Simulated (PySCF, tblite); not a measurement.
# C₈H₅F₃O: changes of charge, part 2 of 4

tblite 0.8.0 and PySCF 2.14.0. Atoms count from 0.

### 8 Infrared spectrum with GFN2-xTB

Job settings and geometry (Å):

```
{"job": {"kind": "ir", "xc": "GFN2-xTB", "basis": "xTB"}, "charge": -1, "multiplicity": 2}
O      3.728094     1.238150     0.048421
C      3.025243     0.228442    -0.162852
C      1.617992     0.131135    -0.093500
C      0.941010    -1.094109    -0.365093
C     -0.414990    -1.189735    -0.296381
C     -1.199476    -0.062791     0.044021
C     -2.651553    -0.197986     0.147191
F     -3.332695     0.968097     0.175011
F     -3.095325    -0.862697     1.280367
F     -3.225230    -0.920663    -0.859385
C     -0.548392     1.161909     0.323989
C      0.807043     1.252950     0.252916
H      3.533973    -0.726011    -0.442450
H      1.532729    -1.961860    -0.630885
H     -0.918144    -2.125608    -0.506268
H     -1.148954     2.022442     0.589133
H      1.313409     2.184923     0.458130
```

The program printed:

```text
mode    cm-1     km/mol
  1       9.3      1.32
  2      63.8      4.36
  3     132.9      5.85
  4     153.4      2.27
  5     206.6      1.43
  6     231.4      3.13
  7     288.3      3.95
  8     336.5      5.34
  9     366.0     11.30
 10     382.9      4.81
 11     409.6      3.28
 12     493.9     52.52
 13     502.0      4.57
 14     517.0     10.89
 15     594.2      0.41
 16     612.6      2.99
 17     615.2      4.30
 18     696.7     24.25
 19     768.6     54.03
 20     817.4    112.13
 21     824.7    215.49
 22     836.5      6.64
 23     845.6    179.04
 24     886.1      0.37
 25     895.8      0.77
 26     952.2    253.95
 27     984.4    140.78
 28    1046.9    145.37
 29    1136.5      4.26
 30    1188.3     57.40
 31    1232.9    327.48
 32    1255.8    127.40
 33    1294.7    200.17
 34    1335.7     26.69
 35    1390.6      2.13
 36    1412.5     13.20
 37    1441.0     72.47
 38    1482.6     10.41
 39    1587.6    703.37
 40    1651.8     99.78
 41    2620.9    357.70
 42    3026.5     38.16
 43    3044.0    183.99
 44    3047.3     20.98
 45    3080.0     48.47
ZPE 279.323  H(298)-E 309.838  G(298)-E 181.578 kJ/mol  S 430.18 J/(mol K)
```

Which atoms move in the most intense modes:

| cm⁻¹ | km/mol | atoms |
| --- | --- | --- |
| 825 | 215.5 | C6 22 %, C1 17 %, C10 11 % |
| 846 | 179.0 | C6 37 %, C1 11 %, C10 11 % |
| 952 | 253.9 | C6 36 %, C11 19 %, C3 14 %, F9 11 % |
| 1233 | 327.5 | C5 23 %, C6 21 %, H13 16 %, C2 14 % |
| 1295 | 200.2 | C2 28 %, C5 17 %, H15 16 % |
| 1588 | 703.4 | C1 40 %, O0 14 %, C4 12 %, C3 10 % |
| 2621 | 357.7 | H12 94 % |
| 3044 | 184.0 | H14 52 %, H13 21 %, H15 18 % |

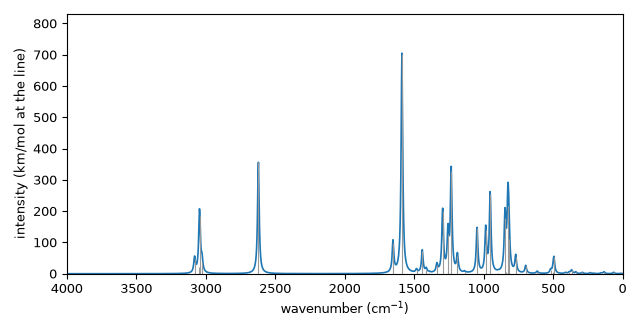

The infrared spectrum from these modes, unscaled. Lines are broadened to a width of 14 cm⁻¹ (Lorentzian).

### 9 Relaxing the molecule at PBE0-D3(BJ)/ma-def2-SVP

This step treats C₈H₅F₃O− (doublet), labelled `[O-][CH]c1ccc(C(F)(F)F)cc1` (the label fixes atoms and charge, not where charge and spin sit).

The job, as its differences from that of step 8:

```diff
@@ -1,2 +1,2 @@
-{"job": {"kind": "ir", "xc": "GFN2-xTB", "basis": "xTB"}, "charge": -1, "multiplicity": 2}
+{"job": {"xc": "PBE0", "basis": "ma-def2-SVP", "d3": "d3bj", "grid": 1, "kind": "geom"}, "charge": -1, "multiplicity": 2}
 O      3.728094     1.238150     0.048421
```

The program printed:

```text
step   0  E = -681.47485668  max force = 0.014983
step   1  E = -681.47645452  max force = 0.006283
step   2  E = -681.47647034  max force = 0.003648
step   3  E = -681.47652971  max force = 0.001681
step   4  E = -681.47654774  max force = 0.000603
step   5  E = -681.47654590  max force = 0.001663
step   6  E = -681.47653303  max force = 0.002682
step   7  E = -681.47653351  max force = 0.001183
step   8  E = -681.47653936  max force = 0.000487
step   9  E = -681.47654170  max force = 0.000050
step  10  E = -681.47654240  max force = 0.000080
step  11  E = -681.47654288  max force = 0.000049
step  12  E = -681.47654265  max force = 0.000047
step  13  E = -681.47654273  max force = 0.000047
optimisation converged
```

Wall time 14 min (1 thread of Arm Neoverse V1, shared host); peak memory 1.4 GiB.

Relaxation path:

| step | energy from step 0 (eV) | largest force component (eV/Å) |
| --- | --- | --- |
| 0 | 0.0000 | 0.7705 |
| 1 | -0.0435 | 0.3231 |
| 2 | -0.0439 | 0.1876 |
| 3 | -0.0455 | 0.0864 |
| 4 | -0.0460 | 0.0310 |
| 5 | -0.0460 | 0.0855 |
| 6 | -0.0456 | 0.1379 |
| 7 | -0.0456 | 0.0608 |
| 8 | -0.0458 | 0.0250 |
| 9 | -0.0459 | 0.0026 |
| 10 | -0.0459 | 0.0041 |
| 11 | -0.0459 | 0.0025 |
| 12 | -0.0459 | 0.0024 |
| 13 | -0.0459 | 0.0024 |

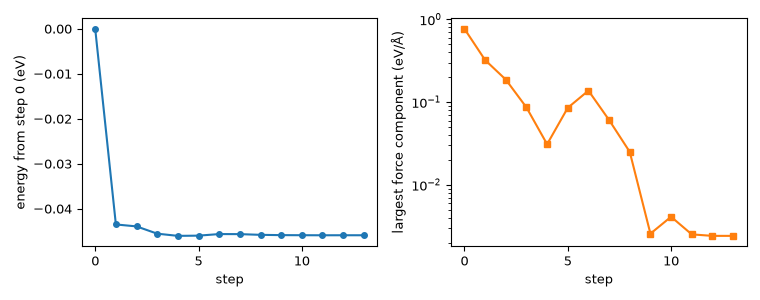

Energy and largest force along the relaxation.

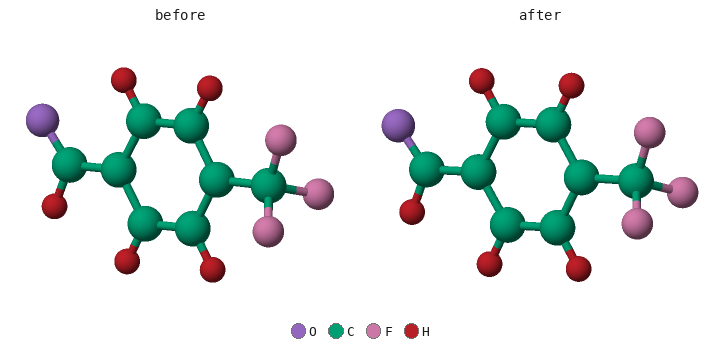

The geometry before (left) and after (right).

Distances of close pairs at the start and the end, largest changes first:

| bond | before (Å) | after (Å) | change (Å) |
| --- | --- | --- | --- |
| C10–C11 | 1.360 | 1.377 | +0.017 |
| C1–C2 | 1.412 | 1.427 | +0.015 |
| C3–C4 | 1.361 | 1.375 | +0.014 |
| C6–F8 | 1.387 | 1.373 | -0.013 |
| C3–H13 | 1.083 | 1.096 | +0.012 |
| C11–H16 | 1.080 | 1.093 | +0.012 |
| C10–H15 | 1.082 | 1.093 | +0.011 |
| C4–H14 | 1.083 | 1.094 | +0.011 |

The next job starts from the end point, and lists it.

| at the end point | value |
| --- | --- |
| point group (found at 0.08 Å tolerance) | C1 |
| rotational constants (GHz, main isotopes) | 2.671, 0.454, 0.416 |
| ⟨S²⟩ | 0.762 |

### 10 Single point (C₈H₅F₃O): wB97X-D3(BJ)/ma-def2-SVP

Geometry: PBE0-D3(BJ)/ma-def2-SVP, that of another charge or spin state.

Job settings and geometry (Å):

```
{"job": {"kind": "sp", "xc": "wB97X", "basis": "ma-def2-SVP", "d3": "d3bj", "grid": 2}, "charge": 0, "multiplicity": 1}
O      3.748833     1.195420    -0.197158
C      3.033386     0.187161    -0.367202
C      1.617506     0.111007    -0.203616
C      0.902438    -1.106898    -0.423911
C     -0.461389    -1.188754    -0.266123
C     -1.216191    -0.045758     0.120993
C     -2.663035    -0.168223     0.338383
F     -3.285986     1.017227     0.498961
F     -3.007420    -0.902583     1.446443
F     -3.314053    -0.803678    -0.676266
C     -0.523657     1.169170     0.348939
C      0.841877     1.250854     0.190140
H      3.511290    -0.780144    -0.680732
H      1.466149    -1.995955    -0.728343
H     -0.975539    -2.137634    -0.444661
H     -1.088822     2.055158     0.650020
H      1.371513     2.191384     0.360077
```

The program printed:

```text
coarse grid: 16136 points
cycle   1  E = -681.8759014275  dE =  2.566e+00  |g| = 1.222e+00  |ddm| = 1.094e+01
cycle   2  E = -681.6990532016  dE =  1.768e-01  |g| = 1.658e+00  |ddm| = 1.431e+01
cycle   3  E = -682.1904684211  dE = -4.914e-01  |g| = 1.734e-01  |ddm| = 1.067e+01
cycle   4  E = -682.1954233018  dE = -4.955e-03  |g| = 9.017e-02  |ddm| = 5.491e-01
cycle   5  E = -682.1970152904  dE = -1.592e-03  |g| = 1.895e-02  |ddm| = 6.011e-01
cycle   6  E = -682.1971220808  dE = -1.068e-04  |g| = 6.257e-03  |ddm| = 1.262e-01
cycle   7  E = -682.1971425240  dE = -2.044e-05  |g| = 2.985e-03  |ddm| = 7.939e-02
cycle   8  E = -682.1971469040  dE = -4.380e-06  |g| = 9.409e-04  |ddm| = 3.476e-02
final grid: 162544 points
cycle   9  E = -682.3015083163  dE = -3.474e-05  |g| = 6.700e-03  |ddm| = 1.717e-01
cycle  10  E = -682.3015028072  dE =  5.509e-06  |g| = 8.879e-03  |ddm| = 5.179e-02
cycle  11  E = -682.3015168481  dE = -1.404e-05  |g| = 7.300e-04  |ddm| = 3.485e-02
cycle  12  E = -682.3015169546  dE = -1.065e-07  |g| = 3.043e-04  |ddm| = 2.875e-03
cycle  13  E = -682.3015169827  dE = -2.812e-08  |g| = 8.802e-05  |ddm| = 2.260e-03
cycle  14  E = -682.3015169865  dE = -3.772e-09  |g| = 3.649e-05  |ddm| = 4.563e-04
converged SCF energy = -682.3015169865
```

It took 32 s on 1 thread of Arm Neoverse V1, shared host; peak memory 1.1 GiB.

### 11 Single point (C8H5F3O− (doublet), [O-][CH]c1ccc(C(F)(F)F)cc1): wB97X-D3(BJ)/ma-def2-SVP

Geometry: PBE0-D3(BJ)/ma-def2-SVP.

The job, as its differences from that of step 10:

```diff
@@ -1,2 +1,2 @@
-{"job": {"kind": "sp", "xc": "wB97X", "basis": "ma-def2-SVP", "d3": "d3bj", "grid": 2}, "charge": 0, "multiplicity": 1}
+{"job": {"kind": "sp", "xc": "wB97X", "basis": "ma-def2-SVP", "d3": "d3bj", "grid": 2}, "charge": -1, "multiplicity": 2}
 O      3.748833     1.195420    -0.197158
```

The program printed:

```text
final grid: 162544 points
cycle   1  E = -682.3410637726  dE = -1.794e-02  |g| = 1.385e-01  |ddm| = 2.851e+00
cycle   2  E = -682.3457753192  dE = -4.712e-03  |g| = 1.079e-01  |ddm| = 1.357e+00
cycle   3  E = -682.3513566894  dE = -5.581e-03  |g| = 1.569e-02  |ddm| = 7.051e-01
cycle   4  E = -682.3515467825  dE = -1.901e-04  |g| = 6.997e-03  |ddm| = 6.354e-02
cycle   5  E = -682.3516616149  dE = -1.148e-04  |g| = 4.549e-03  |ddm| = 1.557e-01
cycle   6  E = -682.3516982184  dE = -3.660e-05  |g| = 2.057e-03  |ddm| = 3.958e-02
cycle   7  E = -682.3517104330  dE = -1.221e-05  |g| = 1.273e-03  |ddm| = 1.955e-02
cycle   8  E = -682.3517154860  dE = -5.053e-06  |g| = 5.705e-04  |ddm| = 1.563e-02
cycle   9  E = -682.3517166007  dE = -1.115e-06  |g| = 3.353e-04  |ddm| = 5.645e-03
cycle  10  E = -682.3517169140  dE = -3.134e-07  |g| = 1.929e-04  |ddm| = 4.287e-03
cycle  11  E = -682.3517170694  dE = -1.554e-07  |g| = 9.814e-05  |ddm| = 5.797e-03
cycle  12  E = -682.3517171030  dE = -3.359e-08  |g| = 5.192e-05  |ddm| = 2.765e-03
cycle  13  E = -682.3517171102  dE = -7.242e-09  |g| = 2.516e-05  |ddm| = 1.527e-03
converged SCF energy = -682.3517171102
```

Wall time 76 s (1 thread of Arm Neoverse V1, shared host); peak memory 1.4 GiB.

### 12 Single point (C₈H₅F₃O): wB97X-D3(BJ)/ma-def2-SVP in water

Geometry: PBE0-D3(BJ)/ma-def2-SVP.

Job settings and geometry (Å):

```
{"job": {"kind": "sp", "xc": "wB97X", "basis": "ma-def2-SVP", "d3": "d3bj", "grid": 2, "solvent": "water"}, "charge": 0, "multiplicity": 1}
O      3.682562     1.230758     0.044442
C      3.054253     0.223134    -0.161638
C      1.577184     0.127798    -0.084690
C      0.947302    -1.091066    -0.356110
C     -0.437899    -1.193735    -0.292916
C     -1.193065    -0.068486     0.044746
C     -2.690105    -0.205953     0.153159
F     -3.306715     0.978531     0.171120
F     -3.036096    -0.850790     1.278109
F     -3.196966    -0.908318    -0.868011
C     -0.571543     1.152637     0.321218
C      0.812810     1.250034     0.253748
H      3.571966    -0.731221    -0.432488
H      1.550200    -1.964074    -0.621440
H     -0.934045    -2.141900    -0.508922
H     -1.176153     2.022657     0.581696
H      1.325039     2.192522     0.460162
```

The program printed:

```text
final grid: 162544 points
cycle   1  E = -682.3233194480  dE = -1.326e-03  |g| = 3.775e-02  |ddm| = 1.675e+00
cycle   2  E = -682.3233349311  dE = -1.548e-05  |g| = 4.240e-02  |ddm| = 3.545e-01
cycle   3  E = -682.3236715453  dE = -3.366e-04  |g| = 5.162e-03  |ddm| = 1.554e-01
cycle   4  E = -682.3236853276  dE = -1.378e-05  |g| = 2.144e-03  |ddm| = 8.852e-02
cycle   5  E = -682.3236869503  dE = -1.623e-06  |g| = 4.401e-04  |ddm| = 1.820e-02
cycle   6  E = -682.3236870746  dE = -1.243e-07  |g| = 2.081e-04  |ddm| = 5.269e-03
cycle   7  E = -682.3236870965  dE = -2.191e-08  |g| = 7.761e-05  |ddm| = 1.956e-03
cycle   8  E = -682.3236871013  dE = -4.777e-09  |g| = 2.593e-05  |ddm| = 7.907e-04
converged SCF energy = -682.3236871013
```

Run time: 29 s. Hardware: 1 thread of Arm Neoverse V1, shared host; peak memory 1.5 GiB.

### 13 Single point (C₈H₅F₃O− (doublet), [O-][CH]c1ccc(C(F)(F)F)cc1): wB97X-D3(BJ)/ma-def2-SVP in water

Geometry: PBE0-D3(BJ)/ma-def2-SVP.

Job settings and geometry (Å):

```
{"job": {"kind": "sp", "xc": "wB97X", "basis": "ma-def2-SVP", "d3": "d3bj", "grid": 2, "solvent": "water"}, "charge": -1, "multiplicity": 2}
O      3.748833     1.195420    -0.197158
C      3.033386     0.187161    -0.367202
C      1.617506     0.111007    -0.203616
C      0.902438    -1.106898    -0.423911
C     -0.461389    -1.188754    -0.266123
C     -1.216191    -0.045758     0.120993
C     -2.663035    -0.168223     0.338383
F     -3.285986     1.017227     0.498961
F     -3.007420    -0.902583     1.446443
F     -3.314053    -0.803678    -0.676266
C     -0.523657     1.169170     0.348939
C      0.841877     1.250854     0.190140
H      3.511290    -0.780144    -0.680732
H      1.466149    -1.995955    -0.728343
H     -0.975539    -2.137634    -0.444661
H     -1.088822     2.055158     0.650020
H      1.371513     2.191384     0.360077
```

The program printed:

```text
final grid: 162544 points
cycle   1  E = -682.4292057891  dE = -2.338e-03  |g| = 2.721e-02  |ddm| = 2.445e+00
cycle   2  E = -682.4295531115  dE = -3.473e-04  |g| = 2.415e-02  |ddm| = 4.340e-01
cycle   3  E = -682.4298357873  dE = -2.827e-04  |g| = 7.254e-03  |ddm| = 1.453e-01
cycle   4  E = -682.4299314085  dE = -9.562e-05  |g| = 3.985e-03  |ddm| = 1.099e-01
cycle   5  E = -682.4299850737  dE = -5.367e-05  |g| = 2.229e-03  |ddm| = 6.845e-02
cycle   6  E = -682.4300086983  dE = -2.362e-05  |g| = 1.320e-03  |ddm| = 4.734e-02
cycle   7  E = -682.4300179445  dE = -9.246e-06  |g| = 5.313e-04  |ddm| = 3.909e-02
cycle   8  E = -682.4300190142  dE = -1.070e-06  |g| = 2.990e-04  |ddm| = 7.227e-03
cycle   9  E = -682.4300193316  dE = -3.174e-07  |g| = 1.609e-04  |ddm| = 4.424e-03
cycle  10  E = -682.4300194273  dE = -9.565e-08  |g| = 8.293e-05  |ddm| = 1.655e-03
cycle  11  E = -682.4300194445  dE = -1.720e-08  |g| = 4.406e-05  |ddm| = 6.330e-04
cycle  12  E = -682.4300194486  dE = -4.123e-09  |g| = 2.408e-05  |ddm| = 8.480e-04
converged SCF energy = -682.4300194486
```

It took 64 s on 1 thread of Arm Neoverse V1, shared host; peak memory 1.4 GiB.

### 14 Changes of charge: wB97X-D3(BJ)/ma-def2-SVP

This step combines the energies above: geometries from PBE0-D3(BJ)/ma-def2-SVP, zero-point and thermal terms from GFN2-xTB.

Job settings and geometry (Å):

```
{"job": {"kind": "rx", "dirs": [-1], "geom": {"xc": "PBE0", "basis": "ma-def2-SVP", "d3": "d3bj", "grid": 1}, "level": {"xc": "wB97X", "basis": "ma-def2-SVP", "d3": "d3bj", "solvents": ["water"]}}, "charge": 0, "multiplicity": 1}
O      3.682562     1.230758     0.044442
C      3.054253     0.223134    -0.161638
C      1.577184     0.127798    -0.084690
C      0.947302    -1.091066    -0.356110
C     -0.437899    -1.193735    -0.292916
C     -1.193065    -0.068486     0.044746
C     -2.690105    -0.205953     0.153159
F     -3.306715     0.978531     0.171120
F     -3.036096    -0.850790     1.278109
F     -3.196966    -0.908318    -0.868011
C     -0.571543     1.152637     0.321218
C      0.812810     1.250034     0.253748
H      3.571966    -0.731221    -0.432488
H      1.550200    -1.964074    -0.621440
H     -0.934045    -2.141900    -0.508922
H     -1.176153     2.022657     0.581696
H      1.325039     2.192522     0.460162
```

Output (the driver's rows laid out field by field):

```text
ionisation and electron attachment, wB97X-D3(BJ)/ma-def2-SVP // PBE0-D3(BJ)/ma-def2-SVP

row 1
  change                  reduction
  charge                  -1
  multiplicity            2
  vertical_ev             0.7395
  vertical_s2             0.773
  formula                 C8H5F3O
  smiles                  [O-][CH]c1ccc(C(F)(F)F)cc1
  kept                    yes
  pieces                  1
  point_group             C1
  adiabatic_electronic_ev 1.0666
  adiabatic_ev            1.145
  free_energy_ev          1.1611
  s2                      0.778
  bonds_moved             1 2 1.482 1.427; 0 1 1.205 1.248; 5 6 1.507 1.468; 2 11 1.399 1.434
  spin_on                 5 C 0.281; 0 O 0.242; 11 C 0.15; 1 C 0.15
  charge_moved            0 O -0.195; 5 C -0.137; 1 C -0.127
  vertical_back_ev        1.366
  relaxation_parent_ev    0.2994
  relaxation_ion_ev       0.3271
  reorganisation_ev       0.6265
  solution                solvent water, absolute_potential_v 2.9879, solvation_parent_kj -29.32, solvation_ion_kj -205.58
```

It took 23 min on 1 thread of Arm Neoverse V1, shared host; peak memory 1.4 GiB.

Energy taken up on oxidation, or given off on reduction (eV; adiabatic with zero-point energy):

| change | product | vertical | adiabatic | free energy | reorganisation | ⟨S²⟩ |
| --- | --- | --- | --- | --- | --- | --- |
| reduction (multiplicity 2) | [O-][CH]c1ccc(C(F)(F)F)cc1 | 0.74 | 1.15 | 1.16 | 0.63 | 0.78 |

On reduction to multiplicity 2 charge changes most on O0 (-0.20 e), C5 (-0.14 e), C1 (-0.13 e); the spin sits on C5 (0.28), O0 (0.24), C11 (0.15); the bond C1–C2 goes from 1.482 to 1.427 Å; the absolute potential is 2.99 V in water.

### 15 Single point (C₈H₅F₃O): TPSS-D3(BJ)/ma-def2-SVP

Geometry: PBE0-D3(BJ)/ma-def2-SVP.

The job, as its differences from that of step 14:

```diff
@@ -1,2 +1,2 @@
-{"job": {"kind": "rx", "dirs": [-1], "geom": {"xc": "PBE0", "basis": "ma-def2-SVP", "d3": "d3bj", "grid": 1}, "level": {"xc": "wB97X", "basis": "ma-def2-SVP", "d3": "d3bj", "solvents": ["water"]}}, "charge": 0, "multiplicity": 1}
+{"job": {"kind": "sp", "xc": "TPSS", "basis": "ma-def2-SVP", "d3": "d3bj", "grid": 3}, "charge": 0, "multiplicity": 1}
 O      3.682562     1.230758     0.044442
```

The program printed:

```text
coarse grid: 74880 points
cycle   1  E = -682.0058569357  dE =  1.879e+00  |g| = 1.126e+00  |ddm| = 1.205e+01
cycle   2  E = -679.1724829275  dE =  2.833e+00  |g| = 3.098e+00  |ddm| = 7.902e+00
cycle   3  E = -681.7949717062  dE = -2.622e+00  |g| = 1.233e+00  |ddm| = 7.612e+00
cycle   4  E = -682.2321338919  dE = -4.372e-01  |g| = 2.469e-01  |ddm| = 2.730e+00
cycle   5  E = -682.2217850813  dE =  1.035e-02  |g| = 3.152e-01  |ddm| = 1.527e+00
cycle   6  E = -682.2468772004  dE = -2.509e-02  |g| = 6.625e-02  |ddm| = 9.072e-01
cycle   7  E = -682.2478974365  dE = -1.020e-03  |g| = 2.862e-02  |ddm| = 2.176e-01
cycle   8  E = -682.2481028171  dE = -2.054e-04  |g| = 8.305e-03  |ddm| = 7.545e-02
cycle   9  E = -682.2481192055  dE = -1.639e-05  |g| = 1.918e-03  |ddm| = 2.891e-02
cycle  10  E = -682.2481200798  dE = -8.743e-07  |g| = 5.265e-04  |ddm| = 8.873e-03
final grid: 218856 points
cycle  11  E = -682.2483114937  dE = -2.403e-08  |g| = 9.348e-04  |ddm| = 3.018e-02
cycle  12  E = -682.2483110700  dE =  4.237e-07  |g| = 1.579e-03  |ddm| = 6.486e-03
cycle  13  E = -682.2483117185  dE = -6.485e-07  |g| = 1.995e-04  |ddm| = 3.845e-03
cycle  14  E = -682.2483117268  dE = -8.290e-09  |g| = 7.128e-05  |ddm| = 8.345e-04
converged SCF energy = -682.2483117268
```

Run time: 70 s. Hardware: 1 thread of Arm Neoverse V1, shared host; peak memory 0.76 GiB.

### 16 Single point (C8H5F3O− (doublet)): TPSS-D3(BJ)/ma-def2-SVP

Geometry: PBE0-D3(BJ)/ma-def2-SVP, that of another charge or spin state.

The job, as its differences from that of step 15:

```diff
@@ -1,2 +1,2 @@
-{"job": {"kind": "sp", "xc": "TPSS", "basis": "ma-def2-SVP", "d3": "d3bj", "grid": 3}, "charge": 0, "multiplicity": 1}
+{"job": {"kind": "sp", "xc": "TPSS", "basis": "ma-def2-SVP", "d3": "d3bj", "grid": 3}, "charge": -1, "multiplicity": 2}
 O      3.682562     1.230758     0.044442
```

The program printed:

```text
final grid: 218856 points
cycle   1  E = -681.9961421815  dE =  2.512e-01  |g| = 5.660e-01  |ddm| = 1.896e+03
cycle   2  E = -680.1068183993  dE =  1.889e+00  |g| = 1.630e+00  |ddm| = 1.895e+03
cycle   3  E = -682.1964963103  dE = -2.090e+00  |g| = 3.926e-01  |ddm| = 4.586e+00
cycle   4  E = -682.2596652833  dE = -6.317e-02  |g| = 1.580e-01  |ddm| = 1.542e+00
cycle   5  E = -682.2734696181  dE = -1.380e-02  |g| = 9.757e-02  |ddm| = 2.204e+00
cycle   6  E = -682.2775002474  dE = -4.031e-03  |g| = 2.792e-02  |ddm| = 4.794e-01
cycle   7  E = -682.2778694271  dE = -3.692e-04  |g| = 1.453e-02  |ddm| = 4.863e-01
cycle   8  E = -682.2779685911  dE = -9.916e-05  |g| = 5.587e-03  |ddm| = 2.101e-01
cycle   9  E = -682.2779802406  dE = -1.165e-05  |g| = 2.095e-03  |ddm| = 6.267e-02
cycle  10  E = -682.2779816256  dE = -1.385e-06  |g| = 1.356e-03  |ddm| = 3.667e-02
cycle  11  E = -682.2779826552  dE = -1.030e-06  |g| = 4.360e-04  |ddm| = 1.098e-02
cycle  12  E = -682.2779827831  dE = -1.279e-07  |g| = 1.429e-04  |ddm| = 3.756e-03
cycle  13  E = -682.2779827977  dE = -1.457e-08  |g| = 1.328e-04  |ddm| = 1.482e-03
cycle  14  E = -682.2779828072  dE = -9.486e-09  |g| = 2.465e-05  |ddm| = 5.127e-04
converged SCF energy = -682.2779828072
```

Wall time 2.6 min (1 thread of Arm Neoverse V1, shared host); peak memory 0.77 GiB.

(Part 2 of 4 ends here.)
